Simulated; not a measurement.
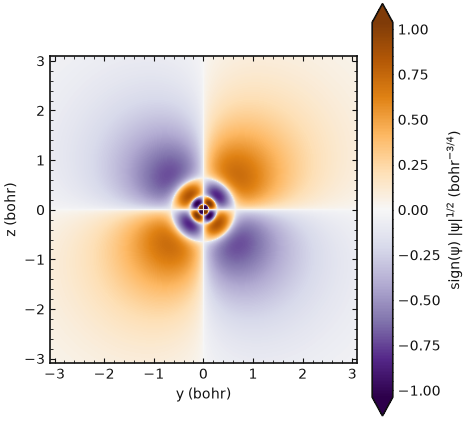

One occupied orbital is shown. In the yz plane through the nucleus, the colour gives the signed square root of ψ. The radial function comes from the spherical calculation and is multiplied by a real spherical harmonic; the overall sign is chosen so that the largest lobe of P(r) is positive; at the scalar-relativistic level it is the large component. It is 6d(yz). It has the nodal planes xy and xz and 3 radial nodes, at r = 0.112, 0.281 and 0.645 bohr. The outermost maximum of P² lies at 1.17 bohr, ⟨r⟩ = 1.33 bohr, 90 % of the charge lies within 1.93 bohr, and the eigenvalue is −48.3 eV, with 10 electrons in the shell.

Run report: Ts, atomic calculation

The neutral tennessine atom in the configuration [Rn] 5f14 6d10 6f2 7p5. Computed at this level: scalar-relativistic Kohn-Sham, TASK exchange with Perdew-Wang LDA correlation, spin-unpolarised, spherical densities, finite nucleus (the in-house radial solver).

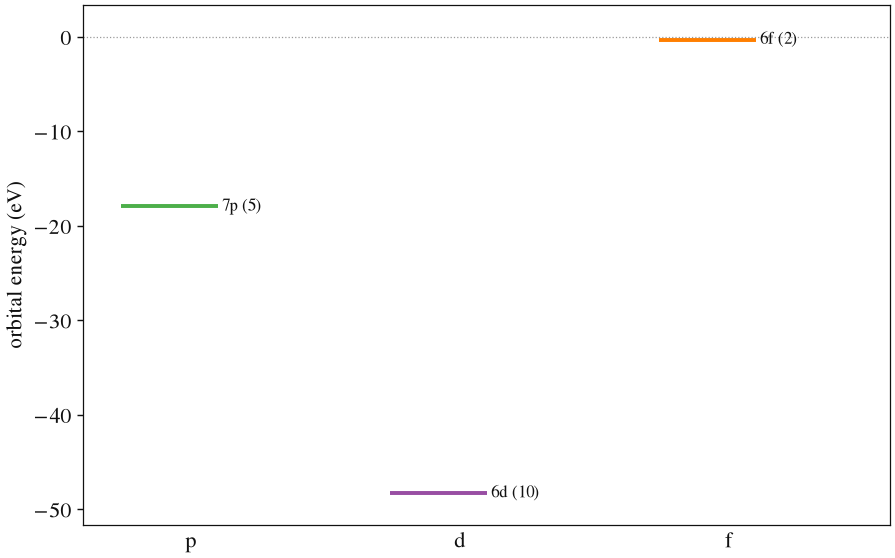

The outer levels are drawn by angular momentum (occupations in brackets). The highest occupied level is 6f at −0.279 eV. From the top down the occupied levels run 6f (−0.279 eV), 7p (−17.9 eV), 6d (−48.3 eV).

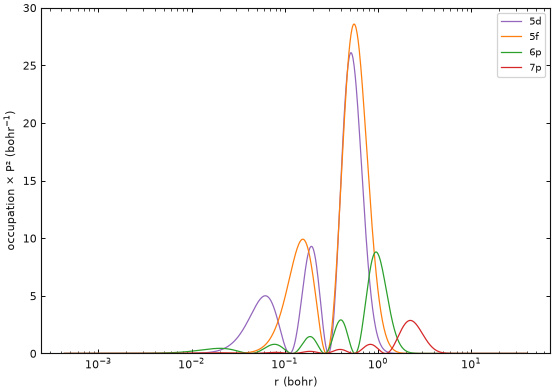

The radial probability densities P² of 5d, 6p, 7p and 5f, each times its occupation. 5d: outer maximum at 0.514 bohr, ⟨r⟩ = 0.545 bohr, 2 nodes, eigenvalue −395.0 eV; 5f: outer maximum at 0.555 bohr, ⟨r⟩ = 0.625 bohr, 1 node, eigenvalue −160.0 eV; 6p: outer maximum at 0.955 bohr, ⟨r⟩ = 1.02 bohr, 4 nodes, eigenvalue −123.7 eV; 7p: outer maximum at 2.23 bohr, ⟨r⟩ = 2.47 bohr, 5 nodes, eigenvalue −17.9 eV.

These pictures come from the run below.

Input:
```
Z 117
configuration [Rn] 5f14 6d10 7p5 6f2 7s0 7d0
relativity scalar-relativistic
functional task,pw
spin unpolarised
nucleus finite rms 6.1289 fm
c 137.035999084
```

Energies in input and log are in hartree, lengths in bohr (the nuclear radius in fm).

Log:
```
1s      1   2.0000       -7995.02060359
2s      1   2.0000       -1668.66347594
2p      1   6.0000       -1209.80486618
3s      1   2.0000        -453.94567703
3p      1   6.0000        -332.15798423
3d      1  10.0000        -265.02688345
4s      1   2.0000        -133.96764093
4p      1   6.0000         -94.55277214
4d      1  10.0000         -68.99529604
4f      1  14.0000         -46.15694412
5s      1   2.0000         -37.33296294
5p      1   6.0000         -24.04312762
5d      1  10.0000         -14.51468734
5f      1  14.0000          -5.87831844
6s      1   2.0000          -8.42142569
6p      1   6.0000          -4.54541021
6d      1  10.0000          -1.77427539
7p      1   5.0000          -0.65931478
6f      1   2.0000          -0.01025011
7s      1   0.0000          -1.48501288
7d      1   0.0000          -0.09784340
Etot -52892.53970287853
Ekin 73123.82537790207
Encl -143678.50538343412
Eh 18397.780429946368
Exc -735.6401272928475
err 5.456758404610076e-06
it 19
```

Orbitals:

```
orbital  occupation  energy (eV)  ⟨r⟩ (bohr)  outer maximum (bohr)
     1s           2    −217555.6    0.008966               0.00462
     2s           2     −45406.6     0.03774                0.0313
     2p           6     −32920.5     0.03922                0.0300
     3s           2     −12352.5     0.09924                0.0915
     3p           6      −9038.5      0.1106                 0.102
     3d          10      −7211.7      0.1026                0.0848
     4s           2      −3645.4      0.2116                 0.203
     4p           6      −2572.9      0.2416                 0.232
     4d          10      −1877.5      0.2500                 0.235
     4f          14      −1256.0      0.2362                 0.197
     5s           2      −1015.9      0.4150                 0.404
     5p           6     −654.247      0.4862                 0.469
     5d          10     −394.965      0.5447                 0.514
     6s           2     −229.159      0.8234                 0.784
     5f          14     −159.957      0.6254                 0.555
     6p           6     −123.687       1.024                 0.955
     6d          10      −48.280       1.328                  1.17
     7p           5      −17.941       2.472                  2.23
     6f           2       −0.279       11.67                  11.7
```

Summary:

- outcome: converged
- total energy: −52892.5397 hartree
- kinetic energy: 73123.8254 hartree
- electron–nucleus energy: −143678.5054 hartree
- Hartree energy: 18397.7804 hartree
- exchange–correlation energy: −735.640127 hartree
- radius at density 0.001 e/bohr³: 4.40 bohr
- SCF iterations: 19
- hardware: 1 CPU thread, shared host

The run behind this took 0.23 s on one thread (processor not recorded).
